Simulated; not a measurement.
Molecular dynamics, with input and output: BNH$_{6}$ClO$_{2}$F (part 2 of 2)

BNH$_{6}$ClO$_{2}$F; UKS PBE0/STO-3G. It belongs to a series of runs on one base structure; here: dynamics from the start.

Geometry of the input (Å):
```
B  -0.3102  -1.1713  -0.4099
Cl 1.7382  -0.4466  -0.4570
O  -0.5017  -1.9697  -1.4663
O  -0.5778  -1.4838  0.8704
H  -0.5405  1.1905  0.0411
F  -1.0086  0.3358  -0.6707
H  1.2728  1.0155  0.3961
N  0.3350  1.8837  0.7708
H  -0.3767  -1.5880  -2.3318
H  -0.7739  -2.4054  1.0293
H  0.1869  1.8232  1.7639
H  0.5566  2.8160  0.4642
```

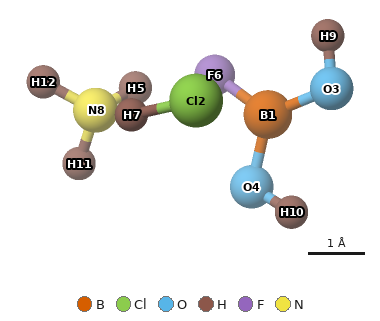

*The geometry at step 138 of the log (ball-and-stick view, seen at a tilt; atoms are numbered from 1 in the order of the input).*

Log, continued
```
md step   116: t =    58.00 fs  T =   966.0 K  F+E_penalty+E_count = -21328.20338980 eV  E_kin = 1.248620 eV  conserved = -21326.95477014 eV  (25 SCF iters)
md step   117: t =    58.50 fs  T =   949.0 K  F+E_penalty+E_count = -21328.18137333 eV  E_kin = 1.226627 eV  conserved = -21326.95474637 eV  (25 SCF iters)
md step   118: t =    59.00 fs  T =   895.2 K  F+E_penalty+E_count = -21328.11063451 eV  E_kin = 1.157143 eV  conserved = -21326.95349150 eV  (26 SCF iters)
md step   119: t =    59.50 fs  T =   821.0 K  F+E_penalty+E_count = -21328.01266440 eV  E_kin = 1.061268 eV  conserved = -21326.95139639 eV  (26 SCF iters)
md step   120: t =    60.00 fs  T =   751.5 K  F+E_penalty+E_count = -21327.92113574 eV  E_kin = 0.971433 eV  conserved = -21326.94970283 eV  (26 SCF iters)
md step   121: t =    60.50 fs  T =   706.9 K  F+E_penalty+E_count = -21327.86320318 eV  E_kin = 0.913757 eV  conserved = -21326.94944660 eV  (26 SCF iters)
md step   122: t =    61.00 fs  T =   691.5 K  F+E_penalty+E_count = -21327.84430223 eV  E_kin = 0.893867 eV  conserved = -21326.95043545 eV  (26 SCF iters)
md step   123: t =    61.50 fs  T =   695.5 K  F+E_penalty+E_count = -21327.85066656 eV  E_kin = 0.899057 eV  conserved = -21326.95161002 eV  (26 SCF iters)
md step   124: t =    62.00 fs  T =   706.3 K  F+E_penalty+E_count = -21327.86496577 eV  E_kin = 0.912925 eV  conserved = -21326.95204094 eV  (27 SCF iters)
md step   125: t =    62.50 fs  T =   718.8 K  F+E_penalty+E_count = -21327.88061444 eV  E_kin = 0.929160 eV  conserved = -21326.95145410 eV  (27 SCF iters)
md step   126: t =    63.00 fs  T =   739.3 K  F+E_penalty+E_count = -21327.90594776 eV  E_kin = 0.955596 eV  conserved = -21326.95035187 eV  (27 SCF iters)
md step   127: t =    63.50 fs  T =   778.9 K  F+E_penalty+E_count = -21327.95645219 eV  E_kin = 1.006754 eV  conserved = -21326.94969815 eV  (27 SCF iters)
md step   128: t =    64.00 fs  T =   843.5 K  F+E_penalty+E_count = -21328.04045680 eV  E_kin = 1.090317 eV  conserved = -21326.95013985 eV  (26 SCF iters)
md step   129: t =    64.50 fs  T =   926.8 K  F+E_penalty+E_count = -21328.14957189 eV  E_kin = 1.198007 eV  conserved = -21326.95156496 eV  (26 SCF iters)
md step   130: t =    65.00 fs  T =  1011.0 K  F+E_penalty+E_count = -21328.26020919 eV  E_kin = 1.306774 eV  conserved = -21326.95343541 eV  (26 SCF iters)
md step   131: t =    65.50 fs  T =  1072.8 K  F+E_penalty+E_count = -21328.34194684 eV  E_kin = 1.386716 eV  conserved = -21326.95523100 eV  (27 SCF iters)
md step   132: t =    66.00 fs  T =  1090.7 K  F+E_penalty+E_count = -21328.36631846 eV  E_kin = 1.409854 eV  conserved = -21326.95646442 eV  (27 SCF iters)
md step   133: t =    66.50 fs  T =  1051.1 K  F+E_penalty+E_count = -21328.31519429 eV  E_kin = 1.358712 eV  conserved = -21326.95648208 eV  (27 SCF iters)
md step   134: t =    67.00 fs  T =   956.3 K  F+E_penalty+E_count = -21328.19079009 eV  E_kin = 1.236155 eV  conserved = -21326.95463513 eV  (24 SCF iters)
md step   135: t =    67.50 fs  T =   830.2 K  F+E_penalty+E_count = -21328.02417045 eV  E_kin = 1.073088 eV  conserved = -21326.95108218 eV  (27 SCF iters)
md step   136: t =    68.00 fs  T =   714.3 K  F+E_penalty+E_count = -21327.87085982 eV  E_kin = 0.923328 eV  conserved = -21326.94753200 eV  (27 SCF iters)
md step   137: t =    68.50 fs  T =   648.3 K  F+E_penalty+E_count = -21327.78449395 eV  E_kin = 0.838024 eV  conserved = -21326.94646953 eV  (26 SCF iters)
md step   138: t =    69.00 fs  T =   643.7 K  F+E_penalty+E_count = -21327.78094947 eV  E_kin = 0.832089 eV  conserved = -21326.94886021 eV  (27 SCF iters)
md step   139: t =    69.50 fs  T =   674.5 K  F+E_penalty+E_count = -21327.82488719 eV  E_kin = 0.871901 eV  conserved = -21326.95298635 eV  (27 SCF iters)
md step   140: t =    70.00 fs  T =   695.2 K  F+E_penalty+E_count = -21327.85463220 eV  E_kin = 0.898645 eV  conserved = -21326.95598736 eV  (27 SCF iters)
md step   141: t =    70.50 fs  T =   671.7 K  F+E_penalty+E_count = -21327.82437149 eV  E_kin = 0.868266 eV  conserved = -21326.95610513 eV  (27 SCF iters)
md step   142: t =    71.00 fs  T =   601.8 K  F+E_penalty+E_count = -21327.73139939 eV  E_kin = 0.777919 eV  conserved = -21326.95348082 eV  (27 SCF iters)
md step   143: t =    71.50 fs  T =   514.7 K  F+E_penalty+E_count = -21327.61499167 eV  E_kin = 0.665293 eV  conserved = -21326.94969916 eV  (27 SCF iters)
md step   144: t =    72.00 fs  T =   453.3 K  F+E_penalty+E_count = -21327.53268916 eV  E_kin = 0.585877 eV  conserved = -21326.94681205 eV  (27 SCF iters)
md step   145: t =    72.50 fs  T =   450.7 K  F+E_penalty+E_count = -21327.52877477 eV  E_kin = 0.582525 eV  conserved = -21326.94624962 eV  (27 SCF iters)
md step   146: t =    73.00 fs  T =   514.0 K  F+E_penalty+E_count = -21327.61238801 eV  E_kin = 0.664377 eV  conserved = -21326.94801101 eV  (27 SCF iters)
md step   147: t =    73.50 fs  T =   623.3 K  F+E_penalty+E_count = -21327.75676129 eV  E_kin = 0.805740 eV  conserved = -21326.95102158 eV  (27 SCF iters)
md step   148: t =    74.00 fs  T =   743.3 K  F+E_penalty+E_count = -21327.91492926 eV  E_kin = 0.960803 eV  conserved = -21326.95412582 eV  (27 SCF iters)
md step   149: t =    74.50 fs  T =   836.5 K  F+E_penalty+E_count = -21328.03790342 eV  E_kin = 1.081299 eV  conserved = -21326.95660474 eV  (26 SCF iters)
these checks for a lower state are left out or cut short: starts, cluster_reference, orbital_swaps, neighbouring_geometries, increment
583 factors; integrals over basis functions are off by at most 4.3e-5 eV
mean field -21328.08741157 eV, -783.7927556785 hartree, gradient 2.0e-5 eV, S^2 0.000000; 0 other end points of the search recorded, 0 dependent functions left out
the calculation of the forces begins
reference -21328.08743097 eV, -783.7927563914 hartree; 30, 30 occupied and 10, 10 virtual orbitals, 583 factors
583 factors; integrals over basis functions are off by at most 4.3e-5 eV
mean field evaluation 1184: about -21328.0874 eV, gradient 1.5e-5 eV
mean field -21328.08741157 eV, -783.7927556785 hartree, gradient 2.0e-5 eV, S^2 0.000000; 1 other end points of the search recorded, 0 dependent functions left out
the calculation of the forces begins
reference -21328.08743097 eV, -783.7927563914 hartree; 30, 30 occupied and 10, 10 virtual orbitals, 583 factors
md step   150: t =    75.00 fs  T =   873.8 K  F+E_penalty+E_count = -21328.08741157 eV  E_kin = 1.129504 eV  conserved = -21326.95790753 eV  (25 SCF iters)
```

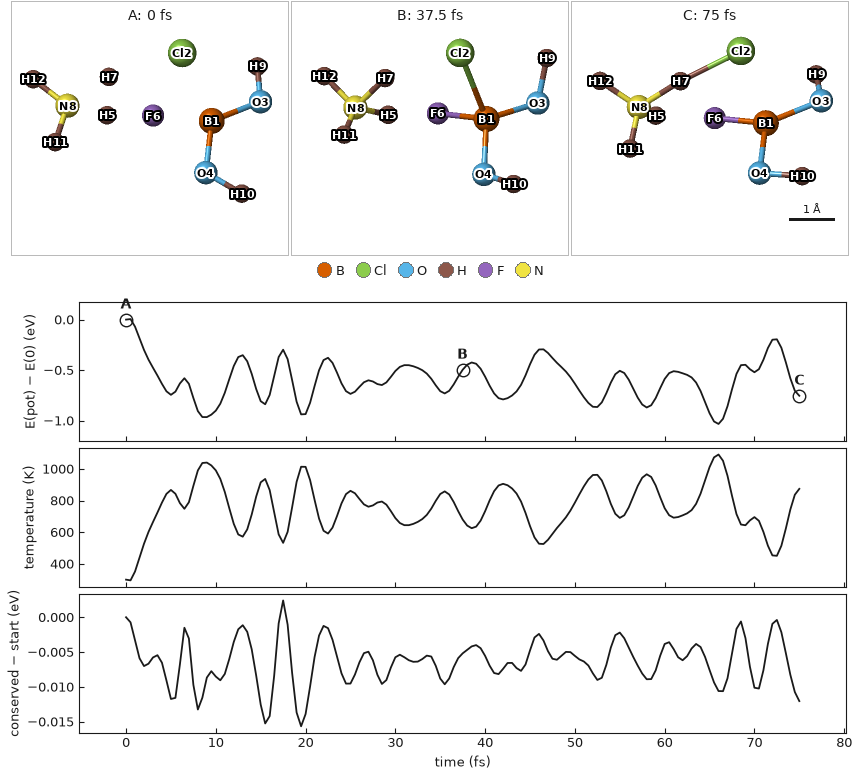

*Frames of the molecular dynamics (ball-and-stick, seen at a tilt) above the curves, on which the letters mark them.*

The trajectory kept here has 151 frames over 75 fs. The temperature starts at 300 K, ranges from 296 to 1091 K and averages 763 K over the second half. The potential energy ends 0.754 eV below its first value. The conserved quantity stays within 0.018 eV. After an unweighted best fit of the last frame on the first, the root-mean-square displacement is 0.24 Å.

```
Total energy: -21328.08743097 eV, -783.7927563914 hartree
Atom 0 at    -0.559436    -0.996289    -0.501712 Å, force     1.118559    -0.486049     3.582703 eV/Å
Atom 1 at     1.786393    -0.403591    -0.465052 Å, force     0.478106     0.296970    -0.156652 eV/Å
Atom 2 at    -0.395805    -2.010000    -1.418043 Å, force    -1.421966     0.715080    -1.661522 eV/Å
Atom 3 at    -0.632380    -1.329969     0.887401 Å, force    -0.182434    -0.961490    -1.645286 eV/Å
Atom 4 at    -0.553830     1.430508     0.116688 Å, force     0.910330    -0.984398     0.544660 eV/Å
Atom 5 at    -0.999073     0.267859    -0.612280 Å, force    -1.532355     1.344424    -2.216178 eV/Å
Atom 6 at     1.055361     0.797441     0.251465 Å, force     0.672052    -0.103974     0.308156 eV/Å
Atom 7 at     0.343949     1.632386     0.723410 Å, force    -1.045571     1.495535     0.867806 eV/Å
Atom 8 at    -0.643600    -1.575520    -2.319158 Å, force     0.473574    -0.719995     0.493383 eV/Å
Atom 9 at    -0.461261    -2.321933     0.787178 Å, force     0.139723    -0.243753     0.898860 eV/Å
Atom 10 at     0.109133     1.477311     1.765537 Å, force     0.509593     0.330022    -1.483597 eV/Å
Atom 11 at     0.678999     2.625347     0.550558 Å, force    -0.119613    -0.682371     0.467666 eV/Å
Dipole moment:    -0.790650     1.018788     0.246437 e Å
```

Trajectory as extended XYZ (Å, eV, eV/Å), 9 of the 151 frames kept, from step=0 to step=150
```
12
Properties=species:S:1:pos:R:3:forces:R:3 step=0 time_fs=0.0 energy=-21327.33364 temperature=300.0
B    -0.3102   -1.1713   -0.4099   -0.4137   4.4305  -0.7429
Cl    1.7382   -0.4466   -0.4570   -0.3698   0.6115   0.3952
O    -0.5017   -1.9697   -1.4663   -0.9412  -2.6594   1.6855
O    -0.5778   -1.4838    0.8704    0.1596   2.6261   0.8915
H    -0.5405    1.1905    0.0411    0.9438  -0.1225   0.3470
F    -1.0086    0.3358   -0.6707    1.7107  -1.5413   1.2967
H     1.2728    1.0155    0.3961   -2.6506   2.1199   0.8646
N     0.3350    1.8837    0.7708    1.2600  -6.2241  -4.1911
H    -0.3767   -1.5880   -2.3318    0.5599   1.4805  -2.4367
H    -0.7739   -2.4054    1.0293   -0.4390  -2.8831   0.2000
H     0.1869    1.8232    1.7639   -0.2130   0.2265   2.0063
H     0.5566    2.8160    0.4642    0.3933   1.9354  -0.3161
12
Properties=species:S:1:pos:R:3:forces:R:3 step=19 time_fs=9.5 energy=-21328.27430 temperature=1021.7
B    -0.3131   -1.0270   -0.4439   -0.0799  -2.4114   1.3823
Cl    1.7309   -0.4437   -0.4582   -0.6483   0.3717   0.0903
O    -0.5457   -1.9920   -1.4990   -0.4950   1.0150   2.8147
O    -0.5774   -1.4732    0.9255    0.1217   2.5072  -1.7582
H    -0.4158    1.0527    0.0229    0.1454   0.9387   0.3559
F    -0.9522    0.3067   -0.6424    0.4852  -0.6690   0.0935
H     1.2993    1.2478    0.5824   -2.1906   0.6839  -0.1778
N     0.3112    1.8158    0.7291    2.4283  -3.6743  -2.5080
H    -0.0929   -1.5754   -2.2595    0.7862   0.5382  -1.8761
H    -0.7395   -2.4469    0.9213    0.0070  -1.1802  -0.4987
H     0.0988    1.8175    1.6956   -0.8338  -0.4268   3.2447
H     0.4231    2.7830    0.4967    0.2738   2.3070  -1.1626
12
Properties=species:S:1:pos:R:3:forces:R:3 step=38 time_fs=19.0 energy=-21328.14618 temperature=918.0
B    -0.3130   -0.9921   -0.4004    0.9398  -1.8417  -1.4906
Cl    1.7106   -0.4309   -0.4563    0.1669   0.2189  -0.0465
O    -0.5737   -1.9486   -1.4900   -0.1498   1.0060   2.3332
O    -0.5852   -1.4250    0.9063   -0.2153  -1.0297  -0.9654
H    -0.4205    1.1134   -0.0082    0.2129  -0.0321   0.6277
F    -0.8739    0.2630   -0.6034   -1.8749   1.3256  -1.6372
H     1.1401    1.1717    0.4603    1.6691  -1.1019  -0.2115
N     0.2992    1.7396    0.6952   -0.7614  -0.7647  -2.4884
H     0.0680   -1.7280   -2.2190    0.4666   0.2946  -0.5434
H    -0.5488   -2.3927    0.6097   -0.1731  -0.6348   1.4013
H    -0.0157    1.6463    1.6212   -0.6941  -0.0116   3.3623
H     0.3210    2.6756    0.3578    0.4133   2.5714  -0.3415
12
Properties=species:S:1:pos:R:3:forces:R:3 step=56 time_fs=28.0 energy=-21327.97180 temperature=787.3
B    -0.2896   -1.0642   -0.4249    0.1895   2.2752   1.9539
Cl    1.7009   -0.4139   -0.4552    0.9167  -0.0881  -0.1011
O    -0.5768   -1.8638   -1.4260   -0.3061  -3.2317  -3.3160
O    -0.6021   -1.4302    0.8531   -0.5000  -0.5083   2.4159
H    -0.4951    1.1427    0.1507   -1.2668  -1.3425  -1.8107
F    -0.8582    0.2512   -0.6240   -1.2019   0.4386  -0.0809
H     1.0363    0.9925    0.3498    2.0212  -0.5227  -0.2534
N     0.2976    1.6952    0.6727   -0.3994   0.4266   0.5147
H     0.1050   -1.8578   -2.1538   -0.0355   0.1484  -0.2252
H    -0.4444   -2.4055    1.1012    0.0687   0.7865  -0.8774
H     0.0967    1.6943    1.6398   -0.2174  -0.8625   3.3639
H     0.3825    2.6681    0.4890    0.7308   2.4805  -1.5838
12
Properties=species:S:1:pos:R:3:forces:R:3 step=75 time_fs=37.5 energy=-21327.82977 temperature=679.8
B    -0.2494   -1.0530   -0.3678   -1.0627   0.0102  -2.6130
Cl    1.7139   -0.4022   -0.4591    0.6862  -0.0891   0.0999
O    -0.5860   -1.8925   -1.4696    1.8433  -0.6521  -0.8492
O    -0.6493   -1.4379    0.8840    0.4818  -1.1779   2.6016
H    -0.4416    1.1487    0.1032   -1.8829  -1.9520  -1.2279
F    -0.9137    0.2381   -0.6850    0.6303   0.9992   1.6896
H     1.1770    1.1096    0.3834   -0.8772  -1.0060  -0.3729
N     0.2937    1.7099    0.7323    3.4778  -0.5028  -1.7380
H     0.1343   -1.8418   -2.2247   -1.1768   0.2366   1.3905
H    -0.2045   -2.3023    1.2812   -0.7472   1.7393  -1.5413
H     0.4712    1.6236    1.7132   -0.8641   0.2426   2.6674
H     0.6469    2.5880    0.3687   -0.5084   2.1520  -0.1068
12
Properties=species:S:1:pos:R:3:forces:R:3 step=94 time_fs=47.0 energy=-21327.66388 temperature=551.7
B    -0.2720   -1.0670   -0.4119   -1.4819  -0.5286   0.2706
Cl    1.7388   -0.4021   -0.4659   -0.6997  -0.8598  -0.2035
O    -0.5616   -1.9599   -1.5102    2.4705   1.7121  -0.1887
O    -0.6951   -1.4133    0.9665    3.2804  -1.3975  -2.8535
H    -0.6649    0.9436    0.0496    1.8974   1.6772   1.0242
F    -0.9750    0.2472   -0.7087   -0.0746  -0.1783   0.3002
H     1.1230    1.0223    0.4064    0.5150   1.1009   0.5100
N     0.3896    1.7330    0.7765   -3.2084  -1.4911  -1.3925
H     0.1209   -1.6284   -2.2601   -1.6688  -0.8617   1.4562
H     0.0343   -2.1965    1.0056   -1.9131   1.2269   0.9523
H     0.2678    1.7907    1.7892    0.1953  -0.7916   1.1473
H     0.4319    2.7266    0.5158    0.6880   0.3916  -1.0226
12
Properties=species:S:1:pos:R:3:forces:R:3 step=112 time_fs=56.0 energy=-21327.92836 temperature=756.7
B    -0.4141   -1.0748   -0.4546   -0.2227   1.2574   1.7244
Cl    1.7525   -0.4145   -0.4734    0.1830   0.9313   0.5845
O    -0.4878   -1.9889   -1.4888    0.8459   0.5647  -1.9511
O    -0.6600   -1.3849    0.9288    0.9440  -1.2277  -0.2377
H    -0.2447    1.1414    0.0989   -1.8909  -1.2361  -0.6670
F    -1.0071    0.2612   -0.6849    1.6973  -0.6888   0.9640
H     1.4209    1.1328    0.5315   -2.5684  -0.0744  -0.1457
N     0.3690    1.7385    0.7937    3.5987  -1.5161  -1.5406
H    -0.0814   -1.5319   -2.3579   -1.0398  -0.9433   2.0415
H    -0.1269   -2.2272    1.3077   -1.1409   1.9171  -1.7642
H     0.1097    1.6251    1.7895   -0.2581   0.4195   0.3680
H     0.4406    2.7069    0.4272   -0.1481   0.5962   0.6239
12
Properties=species:S:1:pos:R:3:forces:R:3 step=131 time_fs=65.5 energy=-21328.34195 temperature=1072.8
B    -0.5427   -1.0618   -0.4264    1.6413   0.7229  -3.5791
Cl    1.7633   -0.4140   -0.4718    0.4039   0.8295   0.5633
O    -0.4151   -2.0104   -1.4497   -1.0455   1.4604  -1.4211
O    -0.6259   -1.3310    0.8450   -0.4442  -2.6268   4.7372
H    -0.4300    1.1415    0.0979    0.6363   0.5481   0.0424
F    -0.9918    0.2712   -0.6266   -0.5655  -0.1652  -0.7909
H     1.2366    0.8994    0.4675   -0.4565   0.4118  -0.3986
N     0.3643    1.6930    0.7472   -0.4736  -1.2377   0.7473
H    -0.4193   -1.4751   -2.3576    0.1072  -1.0187   1.7573
H    -0.3332   -2.2823    1.1205   -0.3891   1.4502  -0.7787
H     0.0238    1.6163    1.7407    0.4185  -0.3238  -0.1492
H     0.5221    2.7174    0.6268    0.1672  -0.0507  -0.7298
12
Properties=species:S:1:pos:R:3:forces:R:3 step=150 time_fs=75.0 energy=-21328.08741 temperature=873.8
B    -0.5594   -0.9963   -0.5017    1.1186  -0.4860   3.5827
Cl    1.7864   -0.4036   -0.4651    0.4781   0.2970  -0.1567
O    -0.3958   -2.0100   -1.4180   -1.4220   0.7151  -1.6615
O    -0.6324   -1.3300    0.8874   -0.1824  -0.9615  -1.6453
H    -0.5538    1.4305    0.1167    0.9103  -0.9844   0.5447
F    -0.9991    0.2679   -0.6123   -1.5324   1.3444  -2.2162
H     1.0554    0.7974    0.2515    0.6721  -0.1040   0.3082
N     0.3439    1.6324    0.7234   -1.0456   1.4955   0.8678
H    -0.6436   -1.5755   -2.3192    0.4736  -0.7200   0.4934
H    -0.4613   -2.3219    0.7872    0.1397  -0.2438   0.8989
H     0.1091    1.4773    1.7655    0.5096   0.3300  -1.4836
H     0.6790    2.6253    0.5506   -0.1196  -0.6824   0.4677
```

Key numbers

- outcome: finished
- mean temperature over the second half: 763 K
- trajectory: 150 steps, 75 fs
- ensemble: nve
- temperature in the input: 300.0 K
- time step: 0.5 fs
- potential energy (last step): −21328.0874 eV
- mean-field energy (last step): −21328.0874 eV
- largest force (length of the vector) (last step): 3.785 eV/Å
- wall time: 17 min
- peak memory: 0.17 GiB

So short a trajectory is not equilibrated.

Hardware: one thread of Arm Neoverse N1. The host was shared with other jobs. The program was a development build.
